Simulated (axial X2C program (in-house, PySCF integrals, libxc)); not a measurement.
Relativistic diatomic calculation for PbO

- system: PbO, single determinant with Ω = 0.
- method: HF, two-component X2C with atomic mean-field Coulomb and Gaunt terms, Pb dyall-cv3z, O dyall-av3z (cores contracted) (axial X2C program (in-house, PySCF integrals, libxc))

Input:
```
{"zs": [82, 8], "q": 0, "bas": ["dyall-cv3z", "dyall-av3z"], "levels": ["PBE0", "HF", "BP86"], "cc": true, "r0": 1.92, "thr": -1.0, "nmax": 90, "npts": 10, "nst": 2, "ntry": 6}
```

The line is the task of a batch: nuclear charges, charge, bases, the levels to run, a first guess of the distance and further settings. This report covers HF with spin-orbit coupling. The log is that of the reference distance 1.909 Å.

Launched within a batch (the task file carries these settings):
```bash
python <driver script> task.json out
```

The program's output:
```
two-component X2C + atomic mean field  HF
basis functions 216  fitting functions 1142  grid points 5077
iter        total energy     max residual
   1     -20960.980859805     1.04e+00
   2     -20961.023223102     1.48e-02
   3     -20961.024052579     8.68e-02
   4     -20961.025809941     1.41e-02
   5     -20961.025959156     4.05e-03
   6     -20961.026085163     9.41e-03
   7     -20961.026138222     2.32e-03
   8     -20961.026148372     2.62e-04
   9     -20961.026152052     7.63e-04
  10     -20961.026152960     3.46e-04
  11     -20961.026153273     4.80e-05
  12     -20961.026153361     1.02e-04
  13     -20961.026153402     5.64e-05
  14     -20961.026153416     6.56e-06
  15     -20961.026153419     7.95e-06
  16     -20961.026153419     2.94e-06
converged
one-electron -29023.45147310  Coulomb 8298.17379523  exact exchange -397.39472153  xc functional 0.00000000  nuclear repulsion 181.84402848  atomic mean-field constant -20.19778250
correlated 10  virtual 262  natural virtual 90  E(MP2) -0.355570501  MP2 remainder -0.010531657
iter   CCSD correlation   residual
   1     -0.306081893   2.74e-01
   2     -0.325532943   1.94e-01
   3     -0.330562217   4.05e-02
   4     -0.331576089   2.19e-02
   5     -0.331958144   9.93e-03
   6     -0.332060785   4.84e-03
   7     -0.332018062   2.54e-03
   8     -0.332054810   1.19e-03
   9     -0.332076850   5.62e-04
  10     -0.332058970   2.91e-04
  11     -0.332067571   1.74e-04
  12     -0.332066078   7.61e-05
  13     -0.332065356   3.61e-05
  14     -0.332065117   1.91e-05
  15     -0.332064837   7.08e-06
  16     -0.332064846   3.18e-06
(T) -0.02049317467429259  T1 0.0577  D1 0.0930  max T2 0.083
```

The points of the curve:

| R (Å) | E (hartree) | dipole (D; origin at the first atom, positive when the second is positive) | highest filled (eV) | lowest empty (eV) |
| --- | --- | --- | --- | --- |
| 1.661 | −20960.981149 | −3.73 | −10.09 | 0.55 |
| 1.737 | −20961.010792 | −4.33 | −10.20 | 0.40 |
| 1.794 | −20961.022158 | −4.74 | −10.19 | 0.28 |
| 1.852 | −20961.026686 | −5.11 | −10.07 | 0.17 |
| 1.909 | −20961.026153 | −5.42 | −9.84 | 0.08 |
| 1.976 | −20961.021055 | −5.67 | −9.48 | −0.02 |
| 2.043 | −20961.012988 | −5.75 | −9.08 | −0.07 |
| 2.128 | −20961.000902 | −5.53 | −8.60 | −0.07 |
| 2.233 | −20960.986799 | −4.90 | −8.13 | 0.00 |
| 2.386 | −20960.970809 | −3.83 | −7.69 | 0.11 |

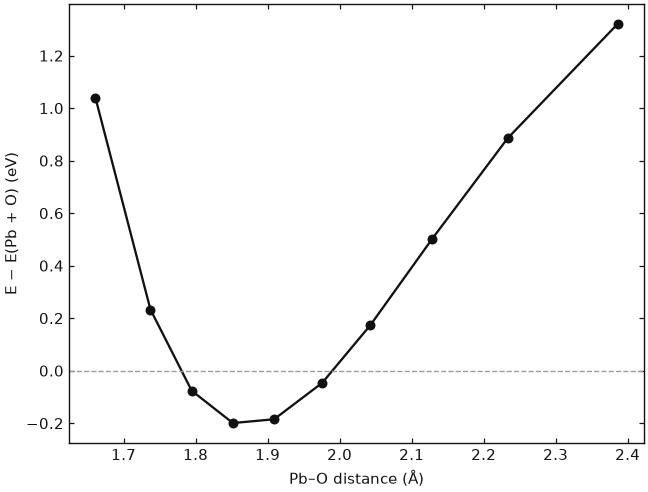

Fig. 1: Energy at 10 bond lengths, for one set of occupations held fixed; the line joins the points. A polynomial of degree 6 through 9 points gives rₑ = 1.873 Å, ωₑ = 827.6 cm⁻¹, ωₑxₑ = 5.9 cm⁻¹ and Bₑ = 0.3237 cm⁻¹. The minimum lies 0.21 eV below Pb + O, each computed as one determinant at the same level.

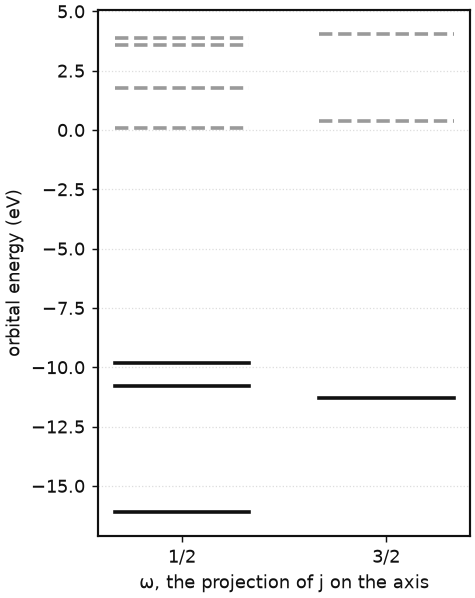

Fig. 2: Orbital energies near the frontier at 1.91 Å, filled (solid) and empty (dashed); the Kramers partners at −ω are degenerate and not drawn. The highest filled spinor (1/2; 56 % O p, 34 % Pb p) lies at −9.84 eV, the lowest empty one (1/2; 74 % Pb p, 14 % O p) at 0.08 eV.

Summary:

```tsv
quantity	value
outcome	converged
bond length rₑ	1.873 Å
ωₑ	827.6 cm⁻¹
energy at the minimum	−20961.02700 hartree
hardware	1 thread of AMD EPYC (Zen 5), 64 GiB of memory available, shared host
wall time	6.3 s
peak memory	0.69 GiB
```

Notes:

Hartree–Fock lacks correlation, so it usually binds too weakly. Limits: at long range the curve rises above Pb + O, so this determinant doesn't dissociate to them.
